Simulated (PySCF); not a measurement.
**SrP (quartet): spin, charge, geometry and surroundings**

One physical setting of the base script is moved in each run, with the edits that it forces.

The runs use PySCF 2.14.0; method and basis as typed in the scripts.

**1. The system as given**

SrP (quartet): 2 atoms, charge 0, spin multiplicity 4.

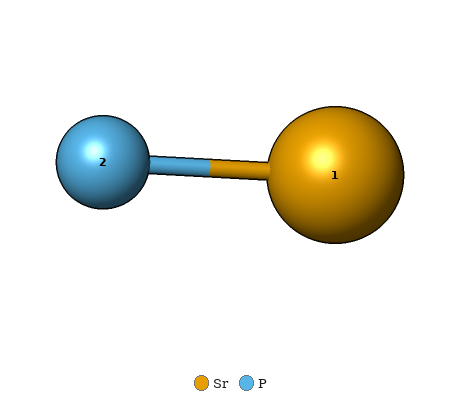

As it starts; strontium amber, phosphorus blue; atoms are numbered from 1 in the order of the file.

**2. Base script**

input.py reads:

```python
from pyscf import gto, scf, mp

mol = gto.M(
    atom='Sr 0 0 0; P 0 0 2.498',
    basis='sbkjc',
    ecp={'Sr': 'sbkjc', 'P': 'sbkjc'},
    charge=0,
    spin=3,
    verbose=3,
)
mf = scf.UHF(mol)
mf.kernel()
mp.MP2(mf).kernel()
mf.dip_moment()
print('orbital energies (hartree):', [e[max(0, n-3):n+3].round(4) for e, n in zip(mf.mo_energy, mol.nelec)])
```

On the command line:

```sh
$ python input.py
```

Its log is not repeated here.

It gives: E(SCF) = -6.823094 Eh, E(MP2) − E(SCF) = -0.01831 Eh, ⟨S²⟩ = 3.761, μ = 4.66 D (of the SCF density).

The bond length is a typed value, not an optimised one. The quartet is typed in the script; nothing here shows that it is the ground state.

**3. Bond 1.998 Å**

Run 1 changes bond length: 2.498 Å → 1.998 Å.

Edit input.py of step 2 so:

```diff
@@ -3,3 +3,3 @@
 mol = gto.M(
-    atom='Sr 0 0 0; P 0 0 2.498',
+    atom='Sr 0 0 0; P 0 0 1.998',
     basis='sbkjc',
```

On the command line:

```sh
$ python input.py
```

The program printed:

```text
converged SCF energy = -6.57196498120449  <S^2> = 3.7769899  2S+1 = 4.0134723
E(UMP2) = -6.5907230280545  E_corr = -0.0187580468500104
E(SCS-UMP2) = -6.59173688779937  E_corr = -0.0197719065948794
Dipole moment(X, Y, Z, Debye):  0.00000, -0.00000, -2.01035
orbital energies (hartree): [array([-0.4137, -0.3363, -0.1831,  0.0086,  0.0086,  0.0305]), array([-0.6079, -0.2044, -0.0045, -0.0045,  0.0022])]
```

It took 0.64 s on 1 thread, shared host.

Result: E(SCF) = -6.571965 Eh (+6.8336 eV), E(MP2) − E(SCF) = -0.01876 Eh, ⟨S²⟩ = 3.777, μ = 2.01 D (of the SCF density).

**4. Bond 3.123 Å**

Run 2 changes bond length: 2.498 Å → 3.123 Å.

Edit input.py of step 2 so:

```diff
@@ -3,3 +3,3 @@
 mol = gto.M(
-    atom='Sr 0 0 0; P 0 0 2.498',
+    atom='Sr 0 0 0; P 0 0 3.123',
     basis='sbkjc',
```

On the command line:

```sh
$ python input.py
```

The program printed:

```text
converged SCF energy = -6.88160454300466  <S^2> = 3.7918234  2S+1 = 4.0208573
E(UMP2) = -6.90091644965256  E_corr = -0.0193119066478931
E(SCS-UMP2) = -6.9016235560077  E_corr = -0.0200190130030348
Dipole moment(X, Y, Z, Debye):  0.00000, -0.00000, -4.99915
orbital energies (hartree): [array([-0.3374, -0.3309, -0.2012,  0.0039,  0.0039,  0.0301]), array([-0.5569, -0.2132, -0.0091,  0.0117,  0.0117])]
```

It took 0.65 s on 1 thread, shared host.

This run: E(SCF) = -6.881605 Eh (-1.5922 eV), E(MP2) − E(SCF) = -0.01931 Eh, ⟨S²⟩ = 3.792, μ = 5.00 D (of the SCF density).

**5. Bond 2.423 Å**

Run 3 changes bond length: 2.498 Å → 2.423 Å.

Edit input.py of step 2 so:

```diff
@@ -3,3 +3,3 @@
 mol = gto.M(
-    atom='Sr 0 0 0; P 0 0 2.498',
+    atom='Sr 0 0 0; P 0 0 2.423',
     basis='sbkjc',
```

On the command line:

```sh
$ python input.py
```

The program printed:

```text
converged SCF energy = -6.80385661537452  <S^2> = 3.7605056  2S+1 = 4.0052494
E(UMP2) = -6.82209018300581  E_corr = -0.01823356763129
E(SCS-UMP2) = -6.82258636861708  E_corr = -0.0187297532425513
Dipole moment(X, Y, Z, Debye): -0.00000,  0.00000, -4.45963
orbital energies (hartree): [array([-0.3516, -0.324 , -0.1963,  0.0041,  0.0041,  0.0299]), array([-0.592 , -0.2313, -0.0071,  0.0103,  0.0103])]
```

Wall time 0.62 s (1 thread, shared host).

This run: E(SCF) = -6.803857 Eh (+0.5235 eV), E(MP2) − E(SCF) = -0.01823 Eh, ⟨S²⟩ = 3.761, μ = 4.46 D (of the SCF density).

**6. Charge -1 (triplet)**

Run 4 changes charge: 0 → -1; spin (2S): 3 → 2.

Edit input.py of step 2 so:

```diff
@@ -6,4 +6,4 @@
     ecp={'Sr': 'sbkjc', 'P': 'sbkjc'},
-    charge=0,
-    spin=3,
+    charge=-1,
+    spin=2,
     verbose=3,
```

On the command line:

```sh
$ python input.py
```

The program printed:

```text
converged SCF energy = -6.84858680824655  <S^2> = 2.0191496  2S+1 = 3.0127393
E(UMP2) = -6.8739355268151  E_corr = -0.0253487185685471
E(SCS-UMP2) = -6.87500092734509  E_corr = -0.026414119098535

WARN: System has nonzero charge -1; the dipole moment is origin-dependent.
Location of origin: [0. 0. 0.]

Dipole moment(X, Y, Z, Debye):  0.00000,  0.00000, -1.30562
orbital energies (hartree): [array([-0.1997, -0.1553, -0.0217,  0.1325,  0.1369,  0.1552]), array([-0.4427, -0.097 , -0.0295,  0.1266,  0.141 ,  0.1604])]
```

Run time: 0.63 s. Hardware: 1 thread, shared host.

Result: E(SCF) = -6.848587 Eh (-0.6937 eV), E(MP2) − E(SCF) = -0.02535 Eh, ⟨S²⟩ = 2.019.

The dipole of an ion depends on the origin.

**7. Side by side**

| run | E(SCF) (hartree) | from base (eV) | dipole (D) | after the SCF |
| --- | --- | --- | --- | --- |
| base | -6.823094 | 0 | 4.66 | MP2 correlation -0.498 eV |
| bond 1.998 Å | -6.571965 | +6.8336 | 2.01 | MP2 correlation -0.510 eV |
| bond 3.123 Å | -6.881605 | -1.5922 | 5.00 | MP2 correlation -0.526 eV |
| bond 2.423 Å | -6.803857 | +0.5235 | 4.46 | MP2 correlation -0.496 eV |
| charge -1 (triplet) | -6.848587 | -0.6937 | n/a | MP2 correlation -0.690 eV |

**Reading.** Of the runs whose energies can be compared, “bond 1.998 Å” moves the SCF energy most (+6.834 eV). At the SCF level, adding an electron (to the triplet) releases 0.69 eV at fixed geometry.
